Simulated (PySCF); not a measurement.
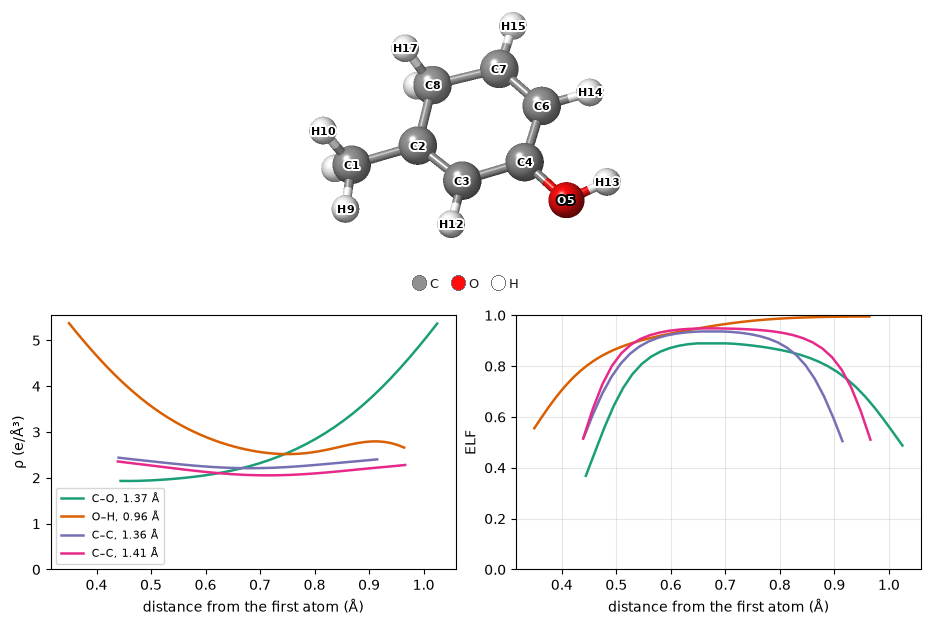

*C7H9O (doublet). Total electron density and electron localisation function along straight lines between neighbouring atoms. The curves leave out the atomic cores. The structure is drawn too.*

Geometry: GFN2-xTB.

Method: UKS B3LYP, pcH-1 on C H O, non-relativistic, mean-field spin-orbit, GIAO (PySCF).

```xyz
17

C    -2.0576   -1.2008   -0.2624
C    -0.7769   -0.4516   -0.0987
C     0.4312   -1.0210   -0.3304
C     1.6338   -0.3053   -0.1731
O     2.8080   -0.9569   -0.4255
C     1.5975    1.0395    0.2328
C     0.4207    1.6649    0.4789
C    -0.8955    0.9773    0.3393
H    -1.8743   -2.2236   -0.5795
H    -2.6125   -1.2209    0.6771
H    -2.6942   -0.7143   -1.0034
H     0.5046   -2.0511   -0.6458
H     3.5455   -0.3534   -0.2778
H     2.5321    1.5760    0.3472
H     0.4023    2.6986    0.7892
H    -1.5294    1.5300   -0.3740
H    -1.4423    1.0248    1.2960
```

Compare the contacts.

C–O (1.37 Å): ρ is about 2.3 e/Å³ halfway, with its minimum of 1.9 e/Å³ about 0.5 Å from C; the ELF peaks at about 0.90 between the atoms: a shared but strongly polarised pair.
O–H (0.96 Å): the density is about 3.7 e/Å³ at the midpoint; the ELF climbs to about 1 towards the hydrogen, as it does in any bond to H: a covalent bond by its length.
C–C (1.36 Å): the density is about 2.2 e/Å³ at the midpoint; the ELF peaks at about 0.95 between the atoms, as expected for localised, covalent bonding.
C–C (1.41 Å): ρ is about 2.1 e/Å³ halfway; the ELF peaks at about 0.95 between the atoms (localised, covalent bonding).

The PySCF run behind this (17 atoms in its input) took 75 s (wall time) on one thread of Arm Neoverse V2, with a peak memory of 0.97 GiB. The host was shared, so the time is rough.
